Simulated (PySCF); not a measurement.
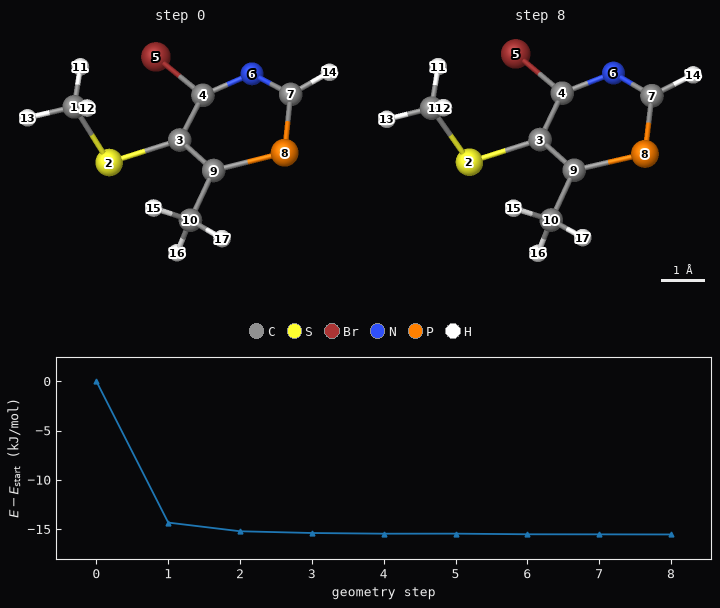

First and last geometry of a relaxation of C6H7BrNPS, with the history of the run. A ball-and-stick model, seen at a tilt.

The start comes from GFN2-xTB. Its atoms were then displaced at random by about 0.01 Å.

All numbers below come from PySCF, PBE0-D3(BJ)/def2-SVP geometry optimisation, gas phase. 

### Read the history and describe the run.

It converged. The largest move after the best rigid fit is that of H14, 0.11 Å. By element the largest moves are H 0.11 Å, Br 0.09 Å, C 0.07 Å, P 0.05 Å, N 0.04 Å, S 0.01 Å. Some distances before and after: C1–H13 1.141 → 1.099 Å, C7–H14 1.063 → 1.099 Å, C1–H11 1.067 → 1.099 Å, C4–N6 1.278 → 1.310 Å. Bond angles that change, for instance: H11–C1–H12 113.3° → 110.6°, C1–S2–C3 98.0° → 100.7°. After 8 geometry steps the energy has fallen by 15.5 kJ/mol. Cost: 6.6 min on 1 thread of Arm Neoverse N1 (shared host).

```csv
step,"E − E(0), kJ/mol"
0,0.00
1,-14.33
2,-15.21
3,-15.39
4,-15.46
5,-15.45
6,-15.52
7,-15.52
8,-15.53
```
